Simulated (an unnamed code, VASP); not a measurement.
# Mg35V: VASP beside the unnamed code

Wanted: the spread between two codes on one cell, functional and k mesh. The structure shown is the end of the VASP relaxation below.

Program: the unnamed code. Level of theory: plane waves, with VASP 6.6.1 beside it; single point at PBEsol. Results are calculated unless marked as measured.

## (1) The starting structure

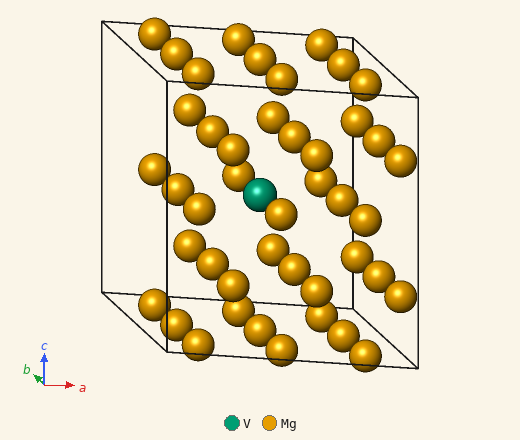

The starting structure, seen slightly off an axis (vanadium teal, magnesium orange). Some periodic images of atoms are drawn too.

The cell holds 36 atoms: 1 V and 35 Mg. Its edges and angles: a = 9.551 Å, b = 9.551 Å, c = 10.221 Å, α = 90.0°, β = 90.0°, γ = 120.0°. It derives from Mg. Nearest the centre at fractional (0.000, 0.000, 0.000): V1 at 0.00 Å, Mg24 at 3.08 Å, Mg23 at 3.08 Å, Mg35 at 3.08 Å, Mg20 at 3.08 Å, Mg19 at 3.08 Å, Mg36 at 3.08 Å, Mg13 at 3.12 Å.

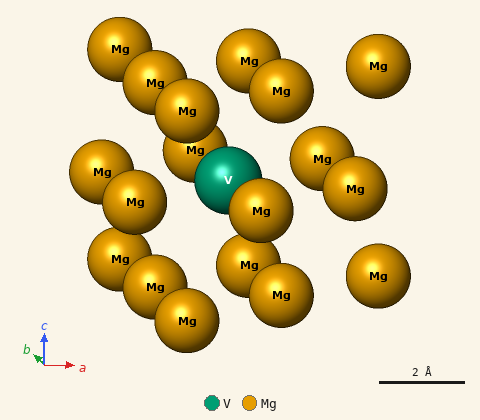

The atoms within 5 Å of the centre.

## (2) VASP: relaxation, PBEsol

This run makes the geometry at which the two programs are then compared.

Lines of VASP's logs that name or quote its potential files are left out.

INCAR reads:

```
SYSTEM = Mg35V
PREC = Normal
ENCUT = 300
EDIFF = 1E-05
NELM = 120
ISMEAR = 1
SIGMA = 0.2
LREAL = Auto
ALGO = Fast
GGA = PS
ISPIN = 2
MAGMOM = 0.6 0 0 0 0 0 0 0 0 0 0 0 0 0 0 0 0 0 0.6 0.6 0 0 0.6 0 0 0 0 0 0 0 0 0 0 0 0 0
LASPH = .TRUE.
LMAXMIX = 4
LORBIT = 11
LWAVE = .FALSE.
LCHARG = .TRUE.
KPAR = 4
IBRION = 2
NSW = 50
ISIF = 2
EDIFFG = -0.03
POTIM = 0.4
MAXMIX = 40
ISYM = 2
```

POSCAR reads:

```
Mg35V
1.0
    9.5507405628      0.0000000000      0.0000000000
   -4.7753702814      8.2711839522      0.0000000000
    0.0000000000      0.0000000000     10.2209445440
V Mg
1 35
Direct
    0.0000000000      0.0000000000      0.0000000000
    0.0000000000      0.0000000000      0.5000000000
    0.0000000000      0.3333333300      0.0000000000
    0.0000000000      0.3333333300      0.5000000000
    0.0000000000      0.6666666700      0.0000000000
    0.0000000000      0.6666666700      0.5000000000
    0.3333333300      0.0000000000      0.0000000000
    0.3333333300      0.0000000000      0.5000000000
    0.3333333300      0.3333333300      0.0000000000
    0.3333333300      0.3333333300      0.5000000000
    0.3333333300      0.6666666700      0.0000000000
    0.3333333300      0.6666666700      0.5000000000
    0.6666666700      0.0000000000      0.0000000000
    0.6666666700      0.0000000000      0.5000000000
    0.6666666700      0.3333333300      0.0000000000
    0.6666666700      0.3333333300      0.5000000000
    0.6666666700      0.6666666700      0.0000000000
    0.6666666700      0.6666666700      0.5000000000
    0.1111111100      0.2222222200      0.2500000000
    0.1111111100      0.2222222200      0.7500000000
    0.1111111100      0.5555555600      0.2500000000
    0.1111111100      0.5555555600      0.7500000000
    0.1111111100      0.8888888900      0.2500000000
    0.1111111100      0.8888888900      0.7500000000
    0.4444444400      0.2222222200      0.2500000000
    0.4444444400      0.2222222200      0.7500000000
    0.4444444400      0.5555555600      0.2500000000
    0.4444444400      0.5555555600      0.7500000000
    0.4444444400      0.8888888900      0.2500000000
    0.4444444400      0.8888888900      0.7500000000
    0.7777777800      0.2222222200      0.2500000000
    0.7777777800      0.2222222200      0.7500000000
    0.7777777800      0.5555555600      0.2500000000
    0.7777777800      0.5555555600      0.7500000000
    0.7777777800      0.8888888900      0.2500000000
    0.7777777800      0.8888888900      0.7500000000
```

KPOINTS reads:

```
Automatic mesh
0
Gamma
4 4 4
0 0 0
```

Potentials, in the order of the species: V and Mg (PBE family, release 64).

The run is started by

```sh
$ mpirun -np 4 vasp_std
```

Numbers of over 12 decimals in the logs are rounded to 6 here.

Output:

```text
[banner, memory and clock lines left out]
running    4 mpi-ranks, on    1 nodes
[...]
|                                                                             |
|               ----> ADVICE to this user running VASP <----                  |
|                                                                             |
|     You enforced a specific xc type in the INCAR file but a different       |
|     [... a line on the potential file left out ...]
|     I HOPE YOU KNOW WHAT YOU ARE DOING!                                     |
|                                                                             |

 LDA part: xc-table for (Slater+PW92), standard interpolation
 POSCAR, INCAR and KPOINTS ok, starting setup
[...]
entering main loop
       N       E                     dE             d eps       ncg     rms          rms(c)
DAV:   1     0.701549835825E+02    0.70155E+02   -0.15369E+04  8216   0.621E+02
DAV:   2    -0.597341717827E+02   -0.12989E+03   -0.12056E+03  8656   0.981E+01
DAV:   3    -0.701620884853E+02   -0.10428E+02   -0.94596E+01 11128   0.255E+01
DAV:   4    -0.706216373255E+02   -0.45955E+00   -0.44963E+00 10392   0.586E+00
[...]
RMM:  27    -0.683576678936E+02    0.11313E-04    0.11250E-04  3657   0.378E-03    0.137E-03
RMM:  28    -0.683576571920E+02    0.10702E-04    0.10650E-04  3270   0.349E-03    0.149E-03
RMM:  29    -0.683576477255E+02    0.94665E-05    0.94042E-05  2933   0.286E-03
   1 F= -.68357648E+02 E0= -.68357031E+02  d E =-.683576E+02  mag=     3.3312
[... from here on, the cycles between the ionic steps are left out ...]
   2 F= -.68399386E+02 E0= -.68398474E+02  d E =-.417388E-01  mag=     3.3371
   3 F= -.68453918E+02 E0= -.68452221E+02  d E =-.962698E-01  mag=     3.3086
   4 F= -.68449004E+02 E0= -.68445839E+02  d E =-.913561E-01  mag=     3.2511
   5 F= -.68470649E+02 E0= -.68468240E+02  d E =-.113001E+00  mag=     3.2807
   6 F= -.68472673E+02 E0= -.68470215E+02  d E =-.202407E-02  mag=     3.2832
   7 F= -.68474685E+02 E0= -.68472097E+02  d E =-.403607E-02  mag=     3.2845
[...]
reached required accuracy - stopping structural energy minimisation
```

OUTCAR, selected parts (step 2):

```text
  Total       -2.1056020     -2.1050149     -2.9089790      0.0008179     -0.0000884      0.0000757
  in kB       -4.1782180     -4.1770532     -5.7723866      0.0016230     -0.0001755      0.0001502
  external PRESSURE =      -4.7092193 kB  Pullay stress =       0.0000000 kB

 POSITION                                       TOTAL-FORCE (eV/Angst)
 -----------------------------------------------------------------------------------
     -4.77534      8.27116      0.00001        -0.000102      0.000062     -0.000022
     -0.00001      0.00002      5.11047         0.000092     -0.000136     -0.000010
      7.98740      2.70061     10.22094        -0.002706      0.002632      0.000002
     -1.58181      2.74784      5.11047         0.001391      0.005296      0.000006
      6.33258      5.56699      0.00000         0.000544     -0.004041      0.000001
     -3.18657      5.52735      5.11047         0.005248     -0.001270     -0.000005
      3.12048      0.00351      0.00001         0.003869      0.001460     -0.000012
     -1.60472      8.26714      5.11047         0.003627     -0.003809     -0.000001
      1.56336      2.70066     10.22094         0.002716      0.002406      0.000006
      1.58183      2.74780      5.11047        -0.001497      0.005497      0.000001
     -0.00002      5.51414      0.00000        -0.000018      0.000024      0.000006
     -0.00006      5.51420      5.11047         0.000252     -0.000318     -0.000004
      6.43029      0.00357     10.22094        -0.003814      0.001128      0.000005
      1.60473      8.26714      5.11047        -0.003760     -0.003769     -0.000028
[...]
-----------------------------------------------------------------------------------
    total drift:                                0.000245      0.000104      0.000008

  FREE ENERGIE OF THE ION-ELECTRON SYSTEM (eV)
  ---------------------------------------------------
  free  energy   TOTEN  =       -68.4746846408 eV

  energy  without entropy=      -68.4669230199  energy(sigma->0) =      -68.47209743

 reached required accuracy - stopping structural energy minimisation

 magnetization (x)
# of ion       s       p       d       tot
------------------------------------------
    1        0.059   0.059   2.732   2.850
    2       -0.000   0.003  -0.000   0.002
    3       -0.005  -0.001   0.001  -0.005
    4       -0.001   0.001  -0.000  -0.001
    5       -0.005  -0.001   0.001  -0.005
    6       -0.001   0.001  -0.000  -0.001
    7       -0.005  -0.001   0.001  -0.005
    8       -0.001   0.001  -0.000  -0.001
    9       -0.005  -0.001   0.001  -0.005
   10       -0.001   0.001  -0.000  -0.001
   11       -0.002   0.002  -0.000  -0.000
   12        0.001   0.000  -0.000   0.002
   13       -0.005  -0.001   0.001  -0.005
[...]
--------------------------------------------------
tot          0.004   0.080   2.740   2.825

[... 1 further part left out ...]
```

(Part 1 of 2 ends here.)

[Lines on the potential files, build, host, timing and source positions are cut from VASP's logs without a mark.]

[Logs are printed without paths, hosts, clocks, repeated set-up lines and the standing remarks that a program may print on its own settings, such as how far it seeks lower states.]

[Hosts, paths, dates, database ids (printed as entryN), source tags and the programs' standing remarks are cut or masked in the printed files.]
